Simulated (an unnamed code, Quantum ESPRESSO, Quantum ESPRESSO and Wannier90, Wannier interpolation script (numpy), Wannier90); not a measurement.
**2H PtSeTe monolayer: intrinsic spin Hall effect**

Aim: the intrinsic spin Hall conductivity of 2H PtSeTe monolayer and its change with filling.

Main program and level: Quantum ESPRESSO and Wannier90; PBE, plane waves, spinors with spin–orbit coupling; Wannier interpolation.

**1. Set-up**

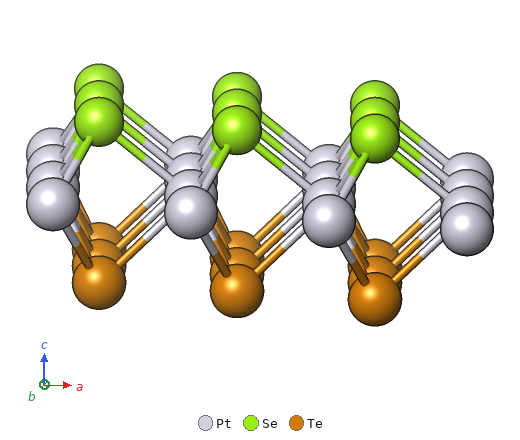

Start, viewed nearly edge on; platinum light grey, selenium green, tellurium orange. 3×3×1 cells are drawn. Bonds to atoms that aren't drawn are left out. Some periodic images of atoms are drawn too.

The cell holds 3 atoms: 1 Pt, 1 Se and 1 Te. Cell: a = 3.376 Å, b = 3.376 Å, c = 16.430 Å, α = 90.0°, β = 90.0°, γ = 120.0°. own sheet built from covalent radii, 13 A of vacuum; start for a relaxation. Vacuum lies along c.

 

**2. Coarse relaxation**

The built sheet is only a guess, so atoms and in-plane cell are relaxed first, cheaply: no spin–orbit coupling and a coarse mesh. The height of the cell is held.

Input file input.yaml:

```yaml
crystal:
  lattice:
    - [3.3761, 0.0, 0.0]
    - [-1.68805, 2.923788, 0.0]
    - [0.0, 0.0, 16.43]
  atoms:
    - { symbol: Pt, position: [0.0, 0.0, 0.50542513] }
    - { symbol: Se, position: [0.33333333, 0.66666667, 0.60155846] }
    - { symbol: Te, position: [0.33333333, 0.66666667, 0.39301641] }
kpoints:
  mp_grid: { grid: [6, 6, 1] }
scf:
  occupations: { method: fermi_dirac, width: 0.05 }
  max_iter: 100
hamiltonian:
  xc: pbe
relax:
  adjacent_minimum: "off"
  f_tol: 0.05
  max_steps: 40
  cell: { fix: [c, alpha, beta] }
```

On the command line:

```console
> dft run input.yaml --threads 4 --pin off --max-ram 10240MiB --backend cpu --events-out ev --progress --plain --runs-dir out
```

Numbers of over 12 decimals in the logs are rounded to 6 here.

Log:

```text
Engine: dft, aarch64-unknown-linux-gnu
Pseudopotentials: kind: paw
Pseudopotential: Pt, paw, valence charge 18, recommended cutoff 420 eV (normal), Pt.paw
Pseudopotential: Se, paw, valence charge 16, recommended cutoff 420 eV (normal), Se.paw
Pseudopotential: Te, paw, valence charge 16, recommended cutoff 420 eV (normal), Te.paw
Functional definition: PBE
  parameter kappa = 0.804
[...]
F+E_penalty+E_count = -24972.04101975 eV   max|allowed force component| = 1.560e-2 eV/Å   (the final SCF, on the basis selected at the relaxed cell)
  cell:  # Å, volume = 201.5171 Å³
    - [3.763326, 0, 0]
    - [-1.881663, 3.259136, 0]
    - [0, 0, 16.43]
  atoms:
    - { symbol: Pt, position: [-3.700743401630845e-17, -2.467162295326583e-17, 0.502428] }
    - { symbol: Se, position: [0.333333, 0.666667, 0.591061] }
    - { symbol: Te, position: [0.333333, 0.666667, 0.406511] }
[key lines of the parts left out:]
SCF converged after 7 iterations
Free energy (F): -24972.041020 eV
Fermi energy:    1.523202 eV
P = ⅓ Tr σ = 0.0391 GPa (0.391 kbar)
```

Elapsed: 16 s, on 4 threads of Arm Neoverse N1, shared host; peak memory 0.54 GiB.

Relaxation path:

| step | energy less that of the first step (eV) | largest force component (eV/Å) | pressure (GPa) | volume (Å³) |
| --- | --- | --- | --- | --- |
| 1 | 0.0000 | 0.7190 | 4.43 | 162.18 |
| 2 | -0.2716 | 0.7880 | -0.50 | 178.78 |
| 3 | -0.4222 | 0.3440 | -0.01 | 191.15 |
| 4 | -0.4506 | 0.3106 | 0.22 | 198.70 |
| 5 | -0.4569 | 0.1952 | 0.10 | 200.28 |
| 6 | -0.4610 | 0.0091 | -0.06 | 200.44 |
| 7 | -0.4612 | 0.0014 | -0.02 | 199.95 |
| 8* | -0.4702 | 0.0030 | 0.08 | 199.95 |
| 9 | -0.4708 | 0.0156 | 0.04 | 201.52 |
| 10* | -0.4709 | 0.0156 | 0.04 | 201.52 |

Relaxation steps marked * repeat the geometry before them on a plane-wave basis chosen anew for their cell, so energy and pressure can jump there.

Forces are held to the 6 operations that the run works with; a distortion that breaks them can't arise in this run.

| cell as run | before | after | change |
| --- | --- | --- | --- |
| a (Å) | 3.376 | 3.763 | +11.5 % |
| b (Å) | 3.376 | 3.763 | +11.5 % |

The atoms that moved most (Å, along periodic axes as changes of fractional coordinates times the final cell, across vacuum about the mean position):

```
atom     dx     dy      dz  length
 Te3  0.000  0.000   0.222   0.222
 Se2  0.000  0.000  -0.172   0.172
 Pt1  0.000  0.000  -0.049   0.049
```

Final coordinates:

```xyz
3
Lattice="3.7633 0.0000 0.0000 -1.8817 3.2591 0.0000 0.0000 0.0000 16.4300" Properties=species:S:1:pos:R:3
Pt    0.0000    0.0000    8.2549
Se    0.0000    2.1728    9.7111
Te    0.0000    2.1728    6.6790
```

**3. Relaxation**

A finer mesh and a tighter force limit finish the relaxation; a new start also renews the basis for the changed cell.

Input file input.yaml:

```yaml
crystal:
  lattice:
    - [3.7633259166, 0.0, 0.0]
    - [-1.8816629583, 3.2591358465, 0.0]
    - [0.0, 0.0, 16.43]
  atoms:
    - { symbol: Pt, position: [0.0, 0.0, 0.502428145] }
    - { symbol: Se, position: [0.3333333333, 0.6666666667, 0.5910608545] }
    - { symbol: Te, position: [0.3333333333, 0.6666666667, 0.4065110006] }
kpoints:
  mp_grid: { grid: [7, 7, 1] }
scf:
  occupations: { method: fermi_dirac, width: 0.05 }
  max_iter: 100
hamiltonian:
  xc: pbe
relax:
  adjacent_minimum: "off"
  f_tol: 0.01
  max_steps: 60
  cell: { fix: [c, alpha, beta] }
```

Log:

```text
[...]
Crystal: 3 atoms, lattice volume = 201.517 Å³
Basis set: ecut = 420 eV, 3931 PW (Γ), exchange–correlation on 54×54×240 points (8 copies of the dense FFT grid, shifted against one another)
Bands: 30, of which v1, the nominal top of the filled ones, is band 25 counted from 1 (24 counted from 0)
Symmetry: 6 space group operations
[...]
k-points: 8 of 49 (time reversal used)
[...]
-0.000000      -0.000000      -0.000106
  P = ⅓ Tr σ = 0.0018 GPa (0.018 kbar)
--- Relaxed structure (5 steps of the walk, 5 accepted, 1 SCFs on fresh bases) ---
[...]
cell:  # Å, volume = 205.6258 Å³
    - [3.801497, 0, 0]
    - [-1.900749, 3.292193, 0]
    - [0, 0, 16.43]
  atoms:
    - { symbol: Pt, position: [0, -3.700743415524894e-17, 0.501371] }
    - { symbol: Se, position: [0.333333, 0.666667, 0.589771] }
    - { symbol: Te, position: [0.333333, 0.666667, 0.408858] }
[key lines of the parts left out:]
SCF converged after 7 iterations
Free energy (F): -24972.058884 eV
Fermi energy:    1.545568 eV
```

Elapsed: 11 s, on 4 threads; peak memory 0.55 GiB.

Step by step:

```
step  energy less that of the first step (eV)  largest force component (eV/Å)  pressure (GPa)  volume (Å³)
   1                                   0.0000                          0.1352            0.00       201.52
   2                                  -0.0025                          0.1508            0.34       203.97
   3                                  -0.0045                          0.0540           -0.05       205.89
   4                                  -0.0048                          0.0129            0.01       205.57
   5                                  -0.0048                          0.0022            0.00       205.63
  6*                                  -0.0051                          0.0021            0.00       205.63
```

Relaxation steps marked * repeat the geometry before them on a plane-wave basis chosen anew for their cell, so energy and pressure can jump there.

The run keeps the 6 symmetry operations that it works with, so distortions that break them were not tested.

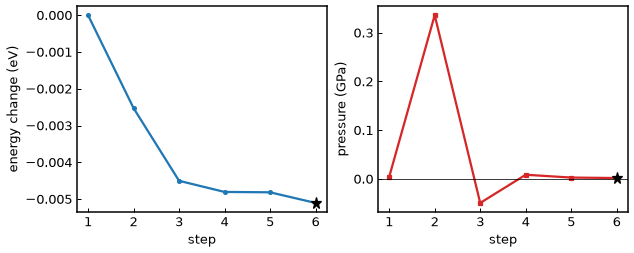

Energy and pressure along the relaxation. Stars mark steps on a basis chosen anew.

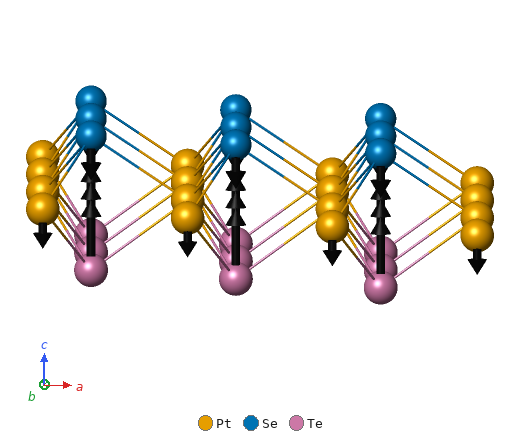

Displacements in the relaxation, exaggerated, measured against the changing cell; the longest in the cell stands for 0.04 Å. Bonds to atoms that aren't drawn are left out. 3×3×1 cells are drawn. Some periodic images of atoms are drawn too.

| cell as run | before | after | change |
| --- | --- | --- | --- |
| a (Å) | 3.763 | 3.801 | +1.0 % |
| b (Å) | 3.763 | 3.801 | +1.0 % |

The atoms that moved most (Å, along periodic axes as changes of fractional coordinates times the final cell, across vacuum about the mean position):

```csv
atom,dx,dy,dz,length
Te3,0.000,0.000,0.039,0.039
Se2,0.000,0.000,-0.021,0.021
Pt1,0.000,0.000,-0.017,0.017
```

The relaxed structure:

```xyz
3
Lattice="3.8015 0.0000 0.0000 -1.9007 3.2922 0.0000 0.0000 0.0000 16.4300" Properties=species:S:1:pos:R:3
Pt    0.0000    0.0000    8.2375
Se    0.0000    2.1948    9.6899
Te    0.0000    2.1948    6.7175
```

The relaxations use PAW potentials, the runs below norm-conserving ones.

**4. SCF on spinors**

A spin Hall current needs spin–orbit coupling here, so the states are spinors from the start. The run fixes the density and the energy scale for the windows of the Wannier step.

Input file scf.in:

```
&control
  calculation = 'scf', prefix = 'w', outdir = './tmp', pseudo_dir = './pseudo'
/
&system
  ibrav = 0, nat = 3, ntyp = 3
  ecutwfc = 73
  occupations = 'smearing', smearing = 'fd', degauss = 0.003675
  nbnd = 59
  noncolin = .true., lspinorb = .true.
/
&electrons
  conv_thr = 1e-09, mixing_beta = 0.4, mixing_mode = 'plain', electron_maxstep = 100
/
CELL_PARAMETERS angstrom
 3.80149706 -0.00000000 0.00000000
 -1.90074853 3.29219303 0.00000000
 0.00000000 0.00000000 16.43000000
ATOMIC_SPECIES
 Pt 1.0 Pt.upf
 Se 1.0 Se.upf
 Te 1.0 Te.upf
ATOMIC_POSITIONS crystal
 Pt -0.00000000 -0.00000000 0.50137142
 Se 0.33333333 0.66666667 0.58977100
 Te 0.33333333 0.66666667 0.40885758
K_POINTS automatic
 6 6 1 0 0 0
```

On the command line:

```console
> OMP_NUM_THREADS=1 mpirun -n 4 pw.x -nk 4 -in scf.in > scf.out
```

Log:

```text
[excerpt: banner, timings and solver notes left out]
Program PWSCF v.7.5 starts
     bravais-lattice index     =            0
     lattice parameter (alat)  =       7.1838  a.u.
     unit-cell volume          =    1387.6314 (a.u.)^3
     number of atoms/cell      =            3
     number of atomic types    =            3
     number of electrons       =        50.00
     number of Kohn-Sham states=           59
     kinetic-energy cutoff     =      73.0000  Ry
     charge density cutoff     =     292.0000  Ry
     scf convergence threshold =      1.0E-09
     mixing beta               =       0.4000
     number of iterations used =            8  plain     mixing
     Exchange-correlation= PBE
                           (   1   4   3   4   0   0   0)
     Non magnetic calculation with spin-orbit
     celldm(1)=   7.183788  celldm(2)=   0.000000  celldm(3)=   0.000000
     celldm(4)=   0.000000  celldm(5)=   0.000000  celldm(6)=   0.000000
     crystal axes: (cart. coord. in units of alat)
               a(1) = (   1.000000  -0.000000   0.000000 )
               a(2) = (  -0.500000   0.866025   0.000000 )
               a(3) = (   0.000000   0.000000   4.321982 )
     reciprocal axes: (cart. coord. in units 2 pi/alat)
               b(1) = (  1.000000  0.577350 -0.000000 )
               b(2) = (  0.000000  1.154701 -0.000000 )
               b(3) = ( -0.000000 -0.000000  0.231375 )
     PseudoPot. # 1 for Pt read from file:
     ./pseudo/Pt.upf
     Pseudo is Norm-conserving + core correction, Zval = 18.0
     Generated using ONCVPSP code by D. R. Hamann
     PseudoPot. # 2 for Se read from file:
     ./pseudo/Se.upf
     Pseudo is Norm-conserving + core correction, Zval = 16.0
     Generated using ONCVPSP code by D. R. Hamann
     PseudoPot. # 3 for Te read from file:
     ./pseudo/Te.upf
     Pseudo is Norm-conserving + core correction, Zval = 16.0
     Generated using ONCVPSP code by D. R. Hamann
     atomic species   valence    mass     pseudopotential
     Pt               18.00     1.00000     Pt( 1.00)
     Se               16.00     1.00000     Se( 1.00)
     Te               16.00     1.00000     Te( 1.00)
      6 Sym. Ops. (no inversion) found
   Cartesian axes
     site n.     atom                  positions (alat units)
         1        Pt     tau(   1) = (   0.0000000   0.0000000   2.1669180  )
[... cut ...]
    -4.3299  -4.2955  -3.8276  -3.7389  -3.4283  -3.3861  -3.0904  -2.9524
    -2.5417  -2.4510  -1.7491  -1.5330  -0.2024  -0.1258   0.2528   0.3894
     0.7205   0.9139   1.4883   1.6991   2.6395   2.7707   5.7576   5.8659
     6.1486   6.1736   6.9629
          k = 0.1667 0.4811 0.0000 ( 14623 PWs)   bands (ev):
   -97.1580 -97.1580 -62.4534 -62.4533 -47.6095 -47.6070 -47.4365 -47.4256
   -47.3405 -47.3329 -47.3302 -47.3253 -46.4502 -46.4496 -46.4451 -46.4445
   -46.4363 -46.4359 -37.0426 -37.0419 -37.0347 -37.0342 -35.5796 -35.5792
   -35.5743 -35.5737 -35.5674 -35.5671 -11.9235 -11.8854 -10.0914 -10.0617
    -4.7474  -4.6829  -4.0133  -3.8730  -3.5116  -3.2944  -2.9016  -2.7960
    -2.2872  -2.1902  -2.0929  -1.6324  -1.1419  -1.0695  -0.8068  -0.6571
     0.1257   0.5873   2.0535   2.0955   2.8069   2.8227   4.8669   4.9959
     6.9780   7.1817   7.5412
          k = 0.3333 0.5774 0.0000 ( 14610 PWs)   bands (ev):
   -97.1580 -97.1580 -62.4535 -62.4534 -47.6101 -47.6072 -47.4391 -47.4227
   -47.3418 -47.3331 -47.3277 -47.3277 -46.4503 -46.4493 -46.4454 -46.4445
   -46.4360 -46.4357 -37.0424 -37.0414 -37.0347 -37.0340 -35.5784 -35.5782
   -35.5749 -35.5740 -35.5673 -35.5669 -11.8133 -11.7569  -9.9639  -9.9248
    -4.5540  -4.4342  -4.2599  -4.2378  -3.3379  -3.0330  -3.0322  -3.0243
    -2.4431  -2.4047  -1.9471  -1.7424  -1.4346  -1.3212  -1.2163  -1.1658
     0.0754   0.7916   1.7867   1.9132   2.7983   2.9640   5.2976   5.4278
     5.7940   6.0719   8.6424
     the Fermi energy is     1.6194 ev
!    total energy              =    -713.67114734 Ry
     estimated scf accuracy    <          6.4E-10 Ry
     smearing contrib. (-TS)   =      -0.00143923 Ry
     internal energy E=F+TS    =    -713.66970811 Ry
     The total energy is F=E-TS. E is the sum of the following terms:
     one-electron contribution =   -2250.32655536 Ry
     hartree contribution      =    1121.99831143 Ry
     xc contribution           =    -145.24363339 Ry
     ewald contribution        =     559.90216921 Ry
     convergence has been achieved in  11 iterations
     XML data file, charge density, pseudopotentials, collected wavefunctions
     Called by init_run:
     Called by electrons:
     Called by c_bands:
     Called by *egterg:
     Called by h_psi:
     General routines
     Parallel routines
=------------------------------------------------------------------------------=
   JOB DONE.
=------------------------------------------------------------------------------=
=------------------------------------------------------------------------------=
   JOB DONE.
=------------------------------------------------------------------------------=
```

Numbers from this step:

| Item | Value |
| --- | --- |
| Fermi energy | 1.619 eV |

The run, held to time reversal, converged; its Fermi energy lies at 1.62 eV on this program's zero.

**5. Reference path**

A path that lies mostly off the mesh serves as the test of the interpolation.

Input file bands.in:

```
&control
  calculation = 'bands', prefix = 'w', outdir = './tmp', pseudo_dir = './pseudo', verbosity = 'low'
/
&system
  ibrav = 0, nat = 3, ntyp = 3
  ecutwfc = 73
  occupations = 'smearing', smearing = 'fd', degauss = 0.003675
  nbnd = 59
  noncolin = .true., lspinorb = .true.
/
&electrons
  conv_thr = 1e-09, mixing_beta = 0.4, mixing_mode = 'plain', electron_maxstep = 100, diago_full_acc = .true.
/
CELL_PARAMETERS angstrom
 3.80149706 -0.00000000 0.00000000
 -1.90074853 3.29219303 0.00000000
 0.00000000 0.00000000 16.43000000
ATOMIC_SPECIES
 Pt 1.0 Pt.upf
 Se 1.0 Se.upf
 Te 1.0 Te.upf
ATOMIC_POSITIONS crystal
 Pt -0.00000000 -0.00000000 0.50137142
 Se 0.33333333 0.66666667 0.58977100
 Te 0.33333333 0.66666667 0.40885758
K_POINTS crystal_b
4
 0.00000000 0.00000000 0.00000000 10
 0.50000000 -0.00000000 0.00000000 10
 0.33333333 0.33333333 0.00000000 10
 0.00000000 0.00000000 0.00000000 10
```

On the command line:

```console
> OMP_NUM_THREADS=1 mpirun -n 4 pw.x -nk 4 -in bands.in > bands.out
```

Log:

```text
[excerpt: banner, timings and solver notes left out]
[banner, memory and clock lines left out]
     bravais-lattice index     =            0
     lattice parameter (alat)  =       7.1838  a.u.
     unit-cell volume          =    1387.6314 (a.u.)^3
     number of atoms/cell      =            3
     number of atomic types    =            3
     number of electrons       =        50.00
     number of Kohn-Sham states=           59
     kinetic-energy cutoff     =      73.0000  Ry
     charge density cutoff     =     292.0000  Ry
     Exchange-correlation= PBE
[...]
-47.3416 -47.3416 -47.3191 -47.3191 -46.4509 -46.4509 -46.4440 -46.4440
   -46.4369 -46.4369 -37.0447 -37.0447 -37.0356 -37.0356 -35.5836 -35.5836
   -35.5737 -35.5737 -35.5700 -35.5700 -12.8061 -12.8061 -10.8086 -10.8086
    -4.5410  -4.5410  -3.6784  -3.6784  -3.0459  -3.0459  -3.0132  -3.0132
    -2.2832  -2.2832  -0.8934  -0.8934   0.3307   0.3307   1.8466   1.8466
     2.0226   2.0226   2.5296   2.5296   3.0425   3.0425   4.0137   4.0137
     5.3775   5.3775   5.8864
     XML data file, pseudopotentials, collected wavefunctions
```

**6. States on the Wannier mesh**

This interface needs every point of a uniform mesh, without symmetry, and many empty states for the outer window.

Input file nscf.in:

```
&control
  calculation = 'nscf', prefix = 'w', outdir = './tmp', pseudo_dir = './pseudo', verbosity = 'low'
/
&system
  ibrav = 0, nat = 3, ntyp = 3
  ecutwfc = 73
  occupations = 'smearing', smearing = 'fd', degauss = 0.003675
  nbnd = 122
  noncolin = .true., lspinorb = .true.
  nosym = .true., noinv = .true.
/
&electrons
  conv_thr = 1e-09, mixing_beta = 0.4, mixing_mode = 'plain', electron_maxstep = 100, diago_full_acc = .true.
/
CELL_PARAMETERS angstrom
 3.80149706 -0.00000000 0.00000000
 -1.90074853 3.29219303 0.00000000
 0.00000000 0.00000000 16.43000000
ATOMIC_SPECIES
 Pt 1.0 Pt.upf
 Se 1.0 Se.upf
 Te 1.0 Te.upf
ATOMIC_POSITIONS crystal
 Pt -0.00000000 -0.00000000 0.50137142
 Se 0.33333333 0.66666667 0.58977100
 Te 0.33333333 0.66666667 0.40885758
K_POINTS crystal
16
 0.0000000000 0.0000000000 0.0000000000 0.06250000
 0.0000000000 0.2500000000 0.0000000000 0.06250000
 0.0000000000 0.5000000000 0.0000000000 0.06250000
 ... (the rest of the uniform mesh)
```

On the command line:

```console
> OMP_NUM_THREADS=1 mpirun -n 4 pw.x -nk 4 -in nscf.in > nscf.out
```

Log:

```text
[excerpt: banner, timings and solver notes left out]
[banner, memory and clock lines left out]
     bravais-lattice index     =            0
     lattice parameter (alat)  =       7.1838  a.u.
     unit-cell volume          =    1387.6314 (a.u.)^3
     number of atoms/cell      =            3
     number of atomic types    =            3
     number of electrons       =        50.00
     number of Kohn-Sham states=          122
     kinetic-energy cutoff     =      73.0000  Ry
     charge density cutoff     =     292.0000  Ry
[...]
13.3711  13.3798  13.5093  13.5165  14.6993  14.8800  15.1878  15.2363
    15.5746  15.8063  16.2615  16.3533  16.4011  16.4753  16.6087  16.6682
    16.8728  16.9269  17.2155  17.2562  17.3239  17.3609  17.7940  17.8789
    18.2022  18.3247  19.3953  19.4643  19.5903  19.6145  19.6956  19.7360
    20.3618  20.3739
     the Fermi energy is     1.6688 ev
     (compare with:     1.6194 eV, computed in scf)
     XML data file, pseudopotentials, collected wavefunctions
```

**7. Overlaps, projections and spin matrices**

Overlaps between neighbouring points give spreads and the position operator; the spin matrices serve the spin current.

Input file pw2wan.in:

```
&inputpp
  outdir = './tmp', prefix = 'w', seedname = 'w'
  write_mmn = .true., write_amn = .true., write_spn = .true., spn_formatted = .true.
/
```

On the command line:

```console
> OMP_NUM_THREADS=1 mpirun -n 4 pw2wannier90.x -in pw2wan.in > pw2wannier90.out
```

Log:

```text
[excerpt: banner, timings and solver notes left out]
[banner, memory and clock lines left out]
     Reading nscf_save data
     ./tmp/w.save/
     IMPORTANT: XC functional enforced from input :
     Exchange-correlation= PBE
                           (   1   4   3   4   0   0   0)
     Any further DFT definition will be discarded
     Please, verify this is what you really want
     Reading collected, re-writing distributed wavefunctions
      Spin CASE ( non-collinear )
  Wannier mode is: standalone
  -----------------
  *** Reading nnkp
  -----------------
[...]
0.000000    0.000000    2.166912  2  1  1    1.000000
[... cut ...]
  *** Compute  A projections
  Number of local k points =       16
  AMN calculated
  ---------------
  *** Compute  M
  ---------------
  Number of local k points =       16
  MMN calculated
  ------------------
  *** Compute  Spin
  ------------------
  Number of local k points =       16
  SPIN calculated
  *** Orbital terms are not computed
  *** SHC terms are not computed
  ----------------
  *** Write bands
  ----------------
  *** Plot info is not printed
  *** Parity info is not printed
  ------------
  *** Stop pp
  ------------
     Internal routines:
     Internal routines:
```

(Part 1 of 3 ends here.)

[Logs and program files are shortened in this print: banners, set-up blocks, solver, clock and traceback lines can be left out without a mark of their own.]

[Logs are printed without paths, hosts, clocks, repeated set-up lines and the standing remarks that a program may print on its own settings, such as how far it seeks lower states.]

[Hosts, paths, dates, database ids (printed as entryN), source tags and the programs' standing remarks are cut or masked in the printed files.]

[Where a cell is said to come from a database of computed structures, the database is the Materials Project.]

[Lattice constants of own cells that a recipe calls measured were typed without a cited source.]
